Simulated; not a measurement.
# K3Cl2: one candidate structure

Where does K3Cl2 go from the start given, anti-corundum type (R-3c, No. 167)?

Program: an electronic-structure code. Level of theory: DFT PBE, scalar-relativistic, plane waves, PAW. These are calculated values, not measurements.

## (1) Starting point

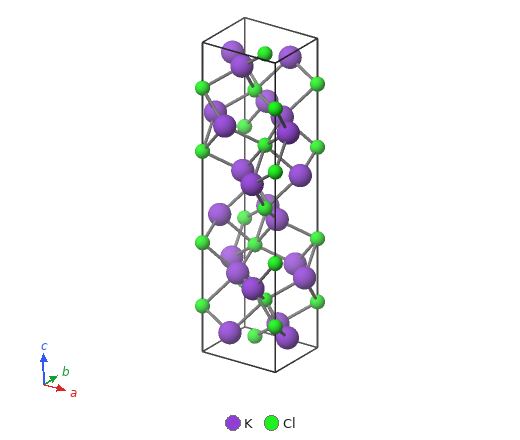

Start, viewed slightly off an axis; potassium purple, chlorine green. The cell drawn here is the conventional one.

Coordinates:

```
CELL_PARAMETERS angstrom
3.73794 2.15810 6.80361
-3.73794 2.15810 6.80361
0.00000 -4.31620 6.80361
ATOMIC_POSITIONS crystal
K 0.05625 0.44375 0.75000
K 0.75000 0.05625 0.44375
K 0.44375 0.75000 0.05625
K 0.94375 0.55625 0.25000
K 0.25000 0.94375 0.55625
K 0.55625 0.25000 0.94375
Cl 0.85218 0.85218 0.85218
Cl 0.64782 0.64782 0.64782
Cl 0.14782 0.14782 0.14782
Cl 0.35218 0.35218 0.35218
```

## (2) Probe: one point at the start

Contents of input.yaml:

```yaml
crystal:
  lattice:
    - [3.7379390383, 2.1581001099, 6.8036103782]
    - [-3.7379390383, 2.1581001099, 6.8036103782]
    - [0.0, -4.31620022, 6.8036103782]
  atoms:
    - { symbol: K, position: [0.05625, 0.44375, 0.75] }
    - { symbol: K, position: [0.75, 0.05625, 0.44375] }
    - { symbol: K, position: [0.44375, 0.75, 0.05625] }
    - { symbol: K, position: [0.94375, 0.55625, 0.25] }
    - { symbol: K, position: [0.25, 0.94375, 0.55625] }
    - { symbol: K, position: [0.55625, 0.25, 0.94375] }
    - { symbol: Cl, position: [0.85218, 0.85218, 0.85218] }
    - { symbol: Cl, position: [0.64782, 0.64782, 0.64782] }
    - { symbol: Cl, position: [0.14782, 0.14782, 0.14782] }
    - { symbol: Cl, position: [0.35218, 0.35218, 0.35218] }
basis:
  ecutwfc: 420
kpoints:
  mp_grid: { grid: [3, 3, 3] }
hamiltonian:
  xc: pbe
scf:
  occupations: { method: gaussian, width: 0.1 }
  lower_state_search: "off"
output:
  forces: true
  stress: true
  eigenvalues: true
```

Launch:

```bash
dft run input.yaml --threads 1 --pin off --max-ram 2560MiB --backend cpu --events-out ev --progress --plain --runs-dir out
```

The program printed (excerpt; [...] marks lines left out):

```text
[...]
SCF converged after 6 iterations
Free energy (F): -13558.085506 eV
[...]
E sigma→0 (E₀):  -13558.068722 eV
Entropy (-TS):   -0.033568 eV (-3.357 meV/atom)
Fermi energy:    6.034810 eV
[...]
--- Forces (eV/Å), atoms counted from 1 ---
  atom   1  K      0.00323640     0.00000000    -0.00000000
  atom   2  K     -0.00161820     0.00280280     0.00000000
  atom   3  K     -0.00161820    -0.00280280    -0.00000000
  atom   4  K     -0.00323640     0.00000000     0.00000000
  atom   5  K      0.00161820    -0.00280280    -0.00000000
  atom   6  K      0.00161820     0.00280280     0.00000000
  atom   7  Cl     0.00000000     0.00000000    -0.43785758
  atom   8  Cl     0.00000000    -0.00000000     0.43785758
[...]
--- Stress (GPa, compression-positive) ---
        4.297961       0.000000       0.000000
        0.000000       4.297961      -0.000000
        0.000000      -0.000000       4.477301
  P = ⅓ Tr σ = 4.3577 GPa (43.577 kbar)
--- Band table (eV; the first three rows and the last of 6) ---
[...]
```

It took 7.8 s on 1 thread of Intel Xeon Platinum 8259CL at 2.50GHz (Skylake/Cascade Lake), shared host; peak memory 0.57 GiB.

The probe gives pressure 4.4 GPa, largest force 0.44 eV/Å, gap on this mesh 0.10 eV. Stress or forces are large, so a loose relaxation on a coarse mesh comes first.

[end of part 1 of 3]
